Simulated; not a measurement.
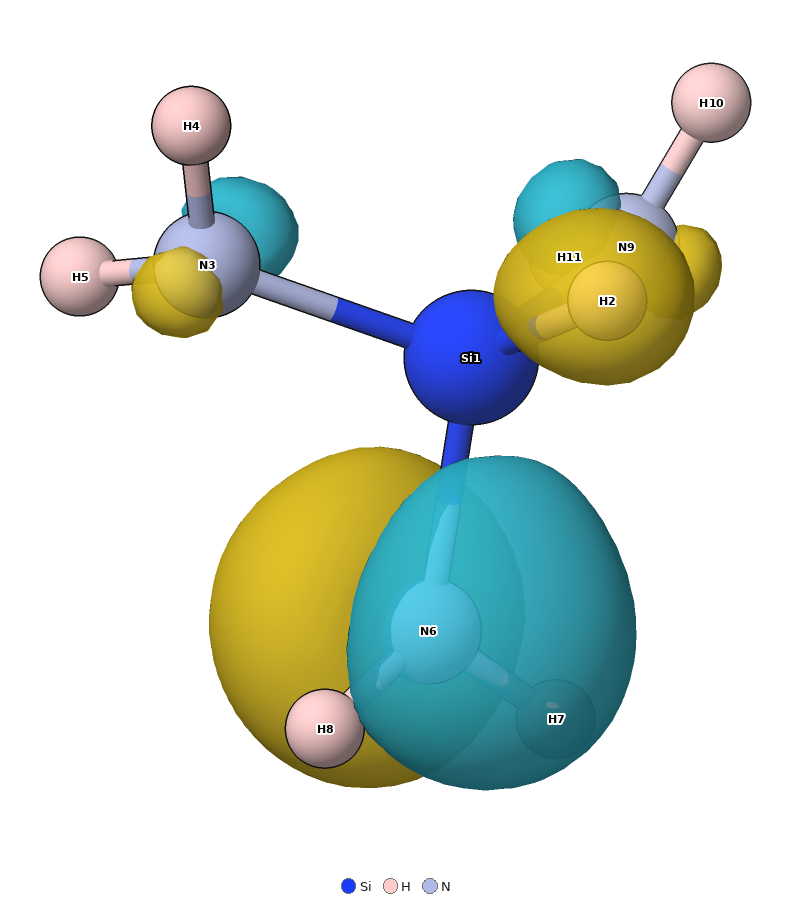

Figure. H7N3Si. The HOMO−1 at ±0.15 Å⁻³ᐟ² (yellow and cyan are the two phases), seen at a tilt.

Theory: RKS B3LYP-D4/6-31G*.

```xyz
11

Si    0.0447   -0.0207    0.2348
H    -0.2139   -0.2558    1.6867
N     1.7641    0.1862    0.1693
H     2.3474   -0.3456    0.8034
H     2.2263    0.3252   -0.7216
N    -0.5637    1.3765   -0.5730
H    -1.5547    1.4496   -0.7633
H    -0.1498    2.2800   -0.3845
N    -0.7907   -1.3300   -0.5340
H    -0.8188   -2.2326   -0.0760
H    -0.7561   -1.4330   -1.5414
```

Question: What is the character of this orbital?

Answer: Its weight (Hirshfeld) is mainly on N6 (about 65 %); largely a lone pair of N6. Its energy is −6.52 eV.

A run of the B3LYP-D4/6-31G* relaxation behind this (11 atoms in its input) needed 11 s on one thread of AMD EPYC 9R45 (Zen 5), with a peak memory of 0.17 GiB. The host was shared, and the program was a development build.
